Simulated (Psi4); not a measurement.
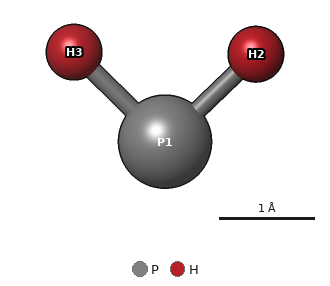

Figure 1. The structure as given in the input (ball-and-stick view, seen at a tilt; atoms are numbered from 1 in the order of the input).

PH₂ (charge −1): single-point calculation

System: PH₂ (phosphanide), charge −1, SMILES [PH2-].
Method: CASSCF/def2-SVP, RHF (Psi4 1.11).

The geometry comes from this level: GFN2-xTB.

Output:
```
=> Loading Basis Set <=

    Name: DEF2-SVP
    Role: ORBITAL
    Keyword: BASIS

         ---------------------------------------------------------
                                   SCF
                              RHF Reference
                        1 Threads,   1525 MiB Core
         ---------------------------------------------------------

  ==> Geometry <==

    Molecular point group: c1
    Full point group: Cs

    Geometry (in Angstrom), charge = -1, multiplicity = 1:

       Center              X                  Y                   Z               Mass
    ------------   -----------------  -----------------  -----------------  -----------------
         P            0.050880423050    -0.027025203605    -0.000000000000    30.973761998420
         H           -0.331862139655     1.262449986538    -0.000000000000     1.007825032230
         H           -1.231859799703    -0.431877022339     0.000000000000     1.007825032230

  Running in c1 symmetry.

  Rotational constants: A =     10.01872  B =      9.08879  C =      4.76556 [cm^-1]
  Rotational constants: A = 300353.79377  B = 272475.17107  C = 142868.03979 [MHz]
  Nuclear repulsion =   12.078193179372084

  Charge       = -1
  Multiplicity = 1
  Electrons    = 18
  Nalpha       = 9
  Nbeta        = 9

  ==> Algorithm <==

  SCF Algorithm Type is DF.
  DIIS enabled.
  MOM disabled.
  Fractional occupation disabled.
  Guess Type is SAD.
  Energy threshold   = 1.00e-08
  Density threshold  = 1.00e-08
  Integral threshold = 1.00e-12

  ==> Primary Basis <==

  Basis Set: DEF2-SVP
    Blend: DEF2-SVP
    Number of shells: 14
    Number of basis functions: 28
    Number of Cartesian functions: 29
    Spherical Harmonics?: true
    Max angular momentum: 2

   => Loading Basis Set <=

    Name: (DEF2-SVP AUX)
    Role: JKFIT
    Keyword: DF_BASIS_SCF

  ==> Integral Setup <==

  DFHelper Memory: AOs need 0.001 GiB; user supplied 1.118 GiB.
  SCF_SUBTYPE=INCORE selected. In-core MEM_DF algorithm will be used.
  Using in-core AOs.

  ==> MemDFJK: Density-Fitted J/K Matrices <==

    J tasked:                   Yes
    K tasked:                   Yes
    wK tasked:                   No
    Memory [MiB]:              1144
    Algorithm:                 Core
    Schwarz Cutoff:           1E-12
    Mask sparsity (%):       0.0000
    Fitting Condition:        1E-10

   => Auxiliary Basis Set <=

  Basis Set: (DEF2-SVP AUX)
    Blend: DEF2-UNIVERSAL-JKFIT
    Number of shells: 50
    Number of basis functions: 164
    Number of Cartesian functions: 195
    Spherical Harmonics?: true
    Max angular momentum: 4

  Minimum eigenvalue in the overlap matrix is 2.5233455282E-02.
  Reciprocal condition number of the overlap matrix is 6.7147868721E-03.
    Using symmetric orthogonalization.

  ==> Pre-Iterations <==

  SCF Guess: Superposition of Atomic Densities via on-the-fly atomic UHF (no occupation information).

   -------------------------
    Irrep   Nso     Nmo
   -------------------------
     A         28      28
   -------------------------
    Total      28      28
   -------------------------

  ==> Iterations <==

                           Total Energy        Delta E     RMS |[F,P]|

   @DF-RHF iter SAD:  -341.35384695321710   -3.41354e+02   0.00000e+00
   @DF-RHF iter   1:  -341.67586629744358   -3.22019e-01   9.26518e-03 ADIIS/DIIS
   @DF-RHF iter   2:  -341.72927170744651   -5.34054e-02   2.74472e-03 ADIIS/DIIS
   @DF-RHF iter   3:  -341.73279048709355   -3.51878e-03   5.40751e-04 ADIIS/DIIS
   @DF-RHF iter   4:  -341.73315589730885   -3.65410e-04   9.00267e-05 DIIS
   @DF-RHF iter   5:  -341.73316688562250   -1.09883e-05   8.62998e-06 DIIS
   @DF-RHF iter   6:  -341.73316696261952   -7.69970e-08   1.19359e-06 DIIS
   @DF-RHF iter   7:  -341.73316696401093   -1.39141e-09   2.07462e-07 DIIS
   @DF-RHF iter   8:  -341.73316696405453   -4.35989e-11   3.21576e-08 DIIS
   @DF-RHF iter   9:  -341.73316696405584   -1.30740e-12   6.35731e-09 DIIS
  Energy and wave function converged.

  ==> Post-Iterations <==

    Orbital Energies [Eh]
    ---------------------

    Doubly Occupied:

       1A    -79.574043     2A     -7.146003     3A     -5.046650
       4A     -5.045536     5A     -5.042792     6A     -0.533907
       7A     -0.241273     8A     -0.121503     9A     -0.006519

    Virtual:

      10A      0.447886    11A      0.450135    12A      0.716643
      13A      0.720641    14A      0.848408    15A      1.035516
      16A      1.061365    17A      1.073251    18A      1.089541
      19A      1.161423    20A      1.193222    21A      1.411029
      22A      1.569657    23A      2.046319    24A      2.082012
      25A      2.193509    26A      2.266663    27A      2.830928
      28A      2.857765

    Final Occupation by Irrep:
              A
    DOCC [     9 ]
    NA   [     9 ]
    NB   [     9 ]

  @DF-RHF Final Energy:  -341.73316696405584

   => Energetics <=

    Nuclear Repulsion Energy =             12.0781931793720840
    One-Electron Energy =                -502.1062671796138375
    Two-Electron Energy =                 148.2949070361859185
    Total Energy =                       -341.7331669640558403

Computation Completed

Properties will be evaluated at   0.000000,   0.000000,   0.000000 [a0]

Properties computed using the SCF density matrix

 Multipole Moments:

 ------------------------------------------------------------------------------------
     Multipole            Electronic (a.u.)      Nuclear  (a.u.)        Total (a.u.)
 ------------------------------------------------------------------------------------

 L = 1.  Multiply by 2.5417464519 to convert [e a0] to [Debye]
 Dipole X            :          1.3649916           -1.5127552           -0.1477636
 Dipole Y            :         -0.7249816            0.8035019            0.0785203
 Dipole Z            :          0.0000000            0.0000000            0.0000000
 Magnitude           :                                                    0.1673306

 ------------------------------------------------------------------------------------

	total time  =          1 seconds =       0.02 minutes
  Constructing Basis Sets for MCSCF...

   => Loading Basis Set <=

    Name: (DEF2-SVP AUX)
    Role: JKFIT
    Keyword: DF_BASIS_SCF

         ---------------------------------------------------------
                Multi-Configurational Self-Consistent Field
                            (a 'D E T C I' module)

         ---------------------------------------------------------

   ==> Parameters <==

    EX LEVEL       =        6      H0 BLOCKSIZE  =     1000
    VAL EX LEVEL   =        0      H0 GUESS SIZE =     1000
    H0COUPLINGSIZE =        0      H0 COUPLING   =       NO
    MAXITER        =       12      NUM PRINT     =       20
    NUM ROOTS      =        1      ICORE         =        1
    PRINT LVL      =        1      FCI           =      YES
    R CONV         = 1.00e-07      MIXED         =      YES
    E CONV         = 1.00e-06      MIXED4        =      YES
    R4S            =       NO      REPL OTF      =       NO
    DIAG METHOD    =      SEM      FOLLOW ROOT   =        0
    PRECONDITIONER = DAVIDSON      UPDATE        = DAVIDSON
    S              =   0.0000      Ms0           =      YES
    GUESS VECTOR   =  H0BLOCK      OPENTYPE      =     NONE
    COLLAPSE SIZE  =        1      HD AVG        = EVANGELISTI
    MAX NUM VECS   =       13      REF SYM       =     AUTO
    IOPEN        =       NO

    EX ALLOW       =  1  1  1  1  1  1
    STATE AVERAGE  =  0(1.00)

   ==> CI Orbital and Space information <==

   ------------------------------------
               Space    Total     A
   ------------------------------------
                 Nso       28    28
                 Nmo       28    28
               Ndocc        9     9
               Nsocc        0     0
   ------------------------------------
               MCSCF Spaces
   ------------------------------------
         Frozen DOCC        0     0
     Restricted DOCC        6     6
              Active        6     6
     Restricted UOCC       16    16
         Frozen UOCC        0     0
   ------------------------------------

   ==> Setting up CI strings <==

    There are 20 alpha and 20 beta strings
    The CI space requires 400 (4.00E+02) determinants and 1 blocks

   ==> Setting up DF-MCSCF integrals <==

  DFHelper Memory: AOs need 0.001 GiB; user supplied 1.192 GiB.
  SCF_SUBTYPE=INCORE selected. In-core MEM_DF algorithm will be used.
  Using in-core AOs.

  ==> MemDFJK: Density-Fitted J/K Matrices <==

    J tasked:                   Yes
    K tasked:                   Yes
    wK tasked:                   No
    Memory [MiB]:              1220
    Algorithm:                 Core
    Schwarz Cutoff:           1E-12
    Mask sparsity (%):       0.0000
    Fitting Condition:        1E-10

   => Auxiliary Basis Set <=

  Basis Set: (DEF2-SVP AUX)
    Blend: DEF2-UNIVERSAL-JKFIT
    Number of shells: 50
    Number of basis functions: 164
    Number of Cartesian functions: 195
    Spherical Harmonics?: true
    Max angular momentum: 4

  DFHelper Memory: AOs need 0.001 GiB; user supplied 1.192 GiB.
  SCF_SUBTYPE=INCORE selected. In-core MEM_DF algorithm will be used.
  Using in-core AOs.

   ==> Starting DF-MCSCF iterations <==

           Iter         Total Energy       Delta E   Orb RMS    CI RMS  NCI NORB
   @DF-MCSCF  1:   -341.744453830650   -1.1287e-02  1.99e-03  1.86e-13    1    1  Initial CI
   @DF-MCSCF  2:   -341.756704031590   -1.2250e-02  2.43e-03  3.37e-07    7    1  TS
   @DF-MCSCF  3:   -341.758843984370   -2.1400e-03  9.02e-04  7.03e-07    6    1  TS
   @DF-MCSCF  4:   -341.759811236716   -9.6725e-04  5.68e-04  4.01e-07    6    1  TS, DIIS
   @DF-MCSCF  5:   -341.760623501356   -8.1226e-04  4.92e-04  5.50e-07    6    1  TS, DIIS
   @DF-MCSCF  6:   -341.761545529090   -9.2203e-04  5.05e-04  9.82e-08    7    1  TS, DIIS
   @DF-MCSCF  7:   -341.762475199997   -9.2967e-04  5.19e-04  1.91e-07    7    1  TS, DIIS
   @DF-MCSCF  8:   -341.763668156658   -1.1930e-03  4.37e-04  4.20e-07    7    1  TS, DIIS
   @DF-MCSCF  9:   -341.764783312435   -1.1152e-03  4.24e-04  1.08e-07    8    1  TS, DIIS
   @DF-MCSCF 10:   -341.765264428943   -4.8112e-04  3.93e-04  2.30e-07    7    1  TS, DIIS
   @DF-MCSCF 11:   -341.765371355487   -1.0693e-04  4.05e-04  1.11e-07    7    1  TS, DIIS
   @DF-MCSCF 12:   -341.765256461061    1.1489e-04  3.81e-04  9.88e-08    7    1  TS, DIIS
   @DF-MCSCF 13:   -341.764786655723    4.6981e-04  3.44e-04  6.75e-08    8    1  TS, DIIS
   @DF-MCSCF 14:   -341.764625824469    1.6083e-04  2.80e-04  7.58e-08    8    1  TS, DIIS
   @DF-MCSCF 15:   -341.764704705030   -7.8881e-05  2.18e-04  7.38e-08    8    1  TS, DIIS
   @DF-MCSCF 16:   -341.764779975915   -7.5271e-05  1.43e-04  4.96e-08    8    1  TS, DIIS
   @DF-MCSCF 17:   -341.764840253689   -6.0278e-05  1.18e-04  3.82e-08    8    1  TS, DIIS
   @DF-MCSCF 18:   -341.764848013889   -7.7602e-06  9.02e-05  8.23e-08    8    1  TS, DIIS
   @DF-MCSCF 19:   -341.764833205555    1.4808e-05  7.29e-05  7.22e-08    8    1  TS, DIIS
   @DF-MCSCF 20:   -341.764820122593    1.3083e-05  6.06e-05  6.82e-08    8    1  TS, DIIS
   @DF-MCSCF 21:   -341.764813634315    6.4883e-06  3.48e-05  4.40e-08    8    1  TS, DIIS
   @DF-MCSCF 22:   -341.764811666262    1.9681e-06  1.98e-05  2.58e-08    8    1  TS, DIIS
   @DF-MCSCF 23:   -341.764811686917   -2.0655e-08  1.27e-05  1.42e-08    8    1  TS, DIIS

          @DF-MCSCF has converged!

   @DF-MCSCF Final Energy: -341.764811686917426

   Computing CI Natural Orbitals

   ==> Starting CI iterations <==

    H0 Block Eigenvalue = -341.76481169

    Simultaneous Expansion Method (Block Davidson Method)
    Using 1 initial trial vectors

     Iter   Root       Total Energy       Delta E      C RMS

   @CI  0:     0   -341.764811686917   -6.1809E+00   4.7374E-13
    Warning: Norm of correction (root 0) is < 1.0E-13
   @CI  1:     0   -341.764811686917   8.8818E-16   1.1304E-13 c

   ==> Energetics <==

    SCF energy =         -341.733166964055840
    Total MCSCF energy = -341.764811686917426

   ==> MCSCF root 0 information <==

    MCSCF Root 0 energy =  -341.764811686917483

   Active Space Natural occupation numbers:

         A   1.989617         A   1.981178         A   1.979105
         A   0.022895         A   0.021586         A   0.005620

   The 20 most important determinants:

    *   1   -0.987482  (    0,    0)  7AX 8AX 9AX
    *   2    0.062845  (    1,    1)  7AX 8AX 10AX
    *   3    0.061470  (    6,    6)  8AX 9AX 11AX
    *   4    0.053147  (    2,    2)  7AX 9AX 10AX
    *   5   -0.042926  (    2,    4)  7AX 8AB 9AA 10AA 11AB
    *   6   -0.042926  (    4,    2)  7AX 8AA 9AB 10AB 11AA
    *   7   -0.039126  (    1,    5)  7AX 8AA 9AB 10AA 11AB
    *   8   -0.039126  (    5,    1)  7AX 8AB 9AA 10AB 11AA
    *   9    0.037295  (    4,    4)  7AX 8AX 11AX
    *  10    0.036830  (    5,    5)  7AX 9AX 11AX
    *  11    0.023911  (   10,   10)  7AX 8AX 12AX
    *  12    0.023219  (    1,   11)  7AX 8AA 9AB 10AA 12AB
    *  13    0.023219  (   11,    1)  7AX 8AB 9AA 10AB 12AA
    *  14    0.022796  (    6,   12)  8AX 9AX 11AA 12AB
    *  15    0.022796  (   12,    6)  8AX 9AX 11AB 12AA
    *  16    0.021461  (    0,   13)  7AX 8AA 9AA 10AB 12AB
    *  17    0.021461  (   13,    0)  7AX 8AB 9AB 10AA 12AA
    *  18    0.016598  (   11,   11)  7AX 9AX 12AX
    *  19   -0.014662  (    5,   11)  7AX 9AX 11AA 12AB
    *  20   -0.014662  (   11,    5)  7AX 9AX 11AB 12AA

Properties will be evaluated at   0.000000,   0.000000,   0.000000 [a0]

Properties computed using the CASSCF density matrix

 Multipole Moments:

 ------------------------------------------------------------------------------------
     Multipole            Electronic (a.u.)      Nuclear  (a.u.)        Total (a.u.)
 ------------------------------------------------------------------------------------

 L = 1.  Multiply by 2.5417464519 to convert [e a0] to [Debye]
 Dipole X            :          1.3165927           -1.5127552           -0.1961626
 Dipole Y            :         -0.6993503            0.8035019            0.1041516
 Dipole Z            :          0.0000000            0.0000000            0.0000000
 Magnitude           :                                                    0.2220975

 ------------------------------------------------------------------------------------
```

Standard output:
```
total energy -341.76481169 hartree = -9299.89421 eV
```

This output came from the following input.

The input (calc.py):
```python
import psi4

psi4.set_memory('1600 MB')
psi4.set_num_threads(1)
psi4.core.set_output_file('run.log', False)

molecule = psi4.geometry("""
-1 1
P      0.498920    -0.293580     0.245050
H      0.105590     0.990220     0.165130
H     -0.604500    -0.696650    -0.410180
units angstrom
symmetry c1
""")

psi4.set_options({
    'basis': 'def2-SVP',
    'puream': True,
    'scf_type': 'df',
    'restricted_docc': [6],
    'active': [6],
    'mcscf_type': 'df',
    'mcscf_maxiter': 80,
    'mcscf_r_convergence': 0.0001,
    'mcscf_e_convergence': 1e-06,
    'nat_orbs': True,
})

E = psi4.energy('casscf')
print(f'total energy {E:.8f} hartree = {E * 27.211386:.5f} eV')
```

Run as:
```bash
python calc.py
```

Key numbers:

| quantity | value |
| --- | --- |
| outcome | converged |
| total energy | −341.764812 hartree |
| SCF energy | −341.733167 hartree |
| CASSCF energy | −341.764812 hartree |
| correlation energy | −0.031645 hartree |
| basis functions | 28 |
| hardware | 1 thread of Intel Xeon (Granite Rapids), 16 GiB of memory available, shared host |
| wall time | 1.8 s |
| peak memory | 0.2 GiB |

The record of the run, not the program, notes: active space taken by orbital order; may be a local solution.
